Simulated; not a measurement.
```sh
dft run in.yaml --threads 2 --pin off --events-out ev --progress --plain --max-ram 4352MiB
```

```yaml
crystal:
  periodic: [false, false, false]
  atoms:
    - {symbol: O, position_ang: [-0.737488, 2.419954, -0.425780]}
    - {symbol: Al, position_ang: [0.315573, 1.329701, 0.324483]}
    - {symbol: O, position_ang: [0.167966, -0.330611, 0.110004]}
    - {symbol: Al, position_ang: [0.109544, -2.004478, -0.035243]}
    - {symbol: H, position_ang: [-1.456315, 2.163632, -1.000394]}
    - {symbol: H, position_ang: [1.443236, 1.930659, 1.234653]}
    - {symbol: H, position_ang: [0.921675, -2.687965, -1.208649]}
    - {symbol: H, position_ang: [-0.764192, -2.820893, 1.000925]}
basis:
  gaussian: {orbitals: def2-TZVPP}
hamiltonian: {xc: pbe, dispersion: d4}
```

Describe the molecule in this file.

The molecule is Al₂H₄O₂. This geometry has Cs symmetry. Coordination: 1 O bent; 2 Al trigonal planar; 1 O linear.

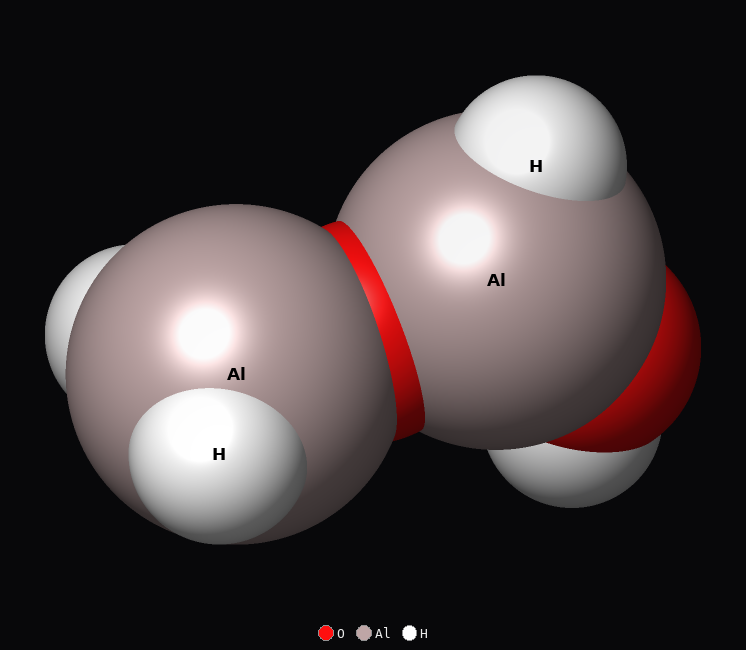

Cost: the PBE-D4/def2-TZVPP run behind this (8 atoms in its input) took 1.7 s on 2 threads of AMD EPYC 7R13. The host was shared, and the program was a development build.
